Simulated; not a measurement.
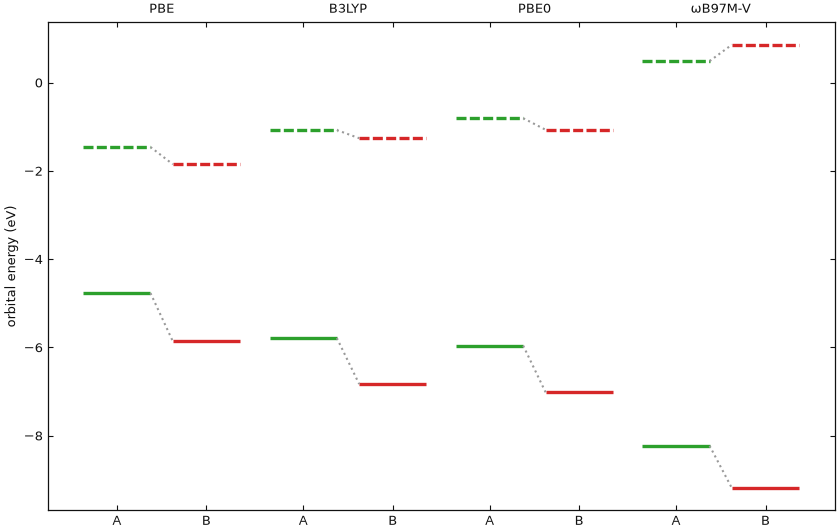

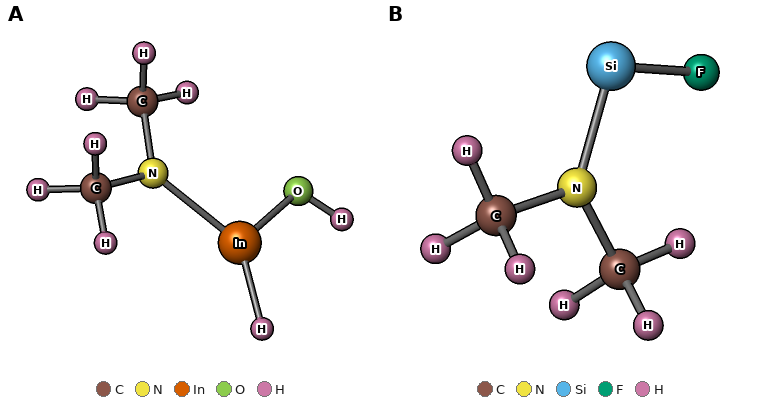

One change: A, C₂H₈InNO (SMILES C[N](C)[InH][OH]), becomes B, C₂H₆FNSi (SMILES CN(C)[Si]F). InH₂O (bound through In) on N is replaced by SiF (bound through Si). HOMO (solid) and LUMO (dashed) computed in def2-TZVPP at PBE0-D4/def2-TZVP geometries, both minima by their frequencies, gas phase. Empty levels above zero depend strongly on the basis.

**What does the change do to HOMO and LUMO?**

PBE: the HOMO falls by 1.09 eV, the LUMO falls by 0.39 eV, and the separation goes from 3.31 to 4.01 eV. B3LYP: the HOMO falls by 1.04 eV, the LUMO falls by 0.19 eV, and the separation goes from 4.71 to 5.57 eV. PBE0: the HOMO falls by 1.06 eV, the LUMO falls by 0.26 eV, and the separation goes from 5.15 to 5.95 eV. ωB97M-V: the HOMO falls by 0.96 eV, the LUMO rises by 0.37 eV, and the separation goes from 8.72 to 10.05 eV.

**Do the functionals agree on the effect?**

Not on every direction; the HOMO shift lies between −1.09 and −0.96 eV and the LUMO shift between −0.39 and 0.37 eV, while the separations themselves differ by up to 6.0 eV between functionals.

Known limits of this run: core potentials past krypton; spin-orbit coupling is left out, and with In it can shift these values; one conformer of each flexible molecule.
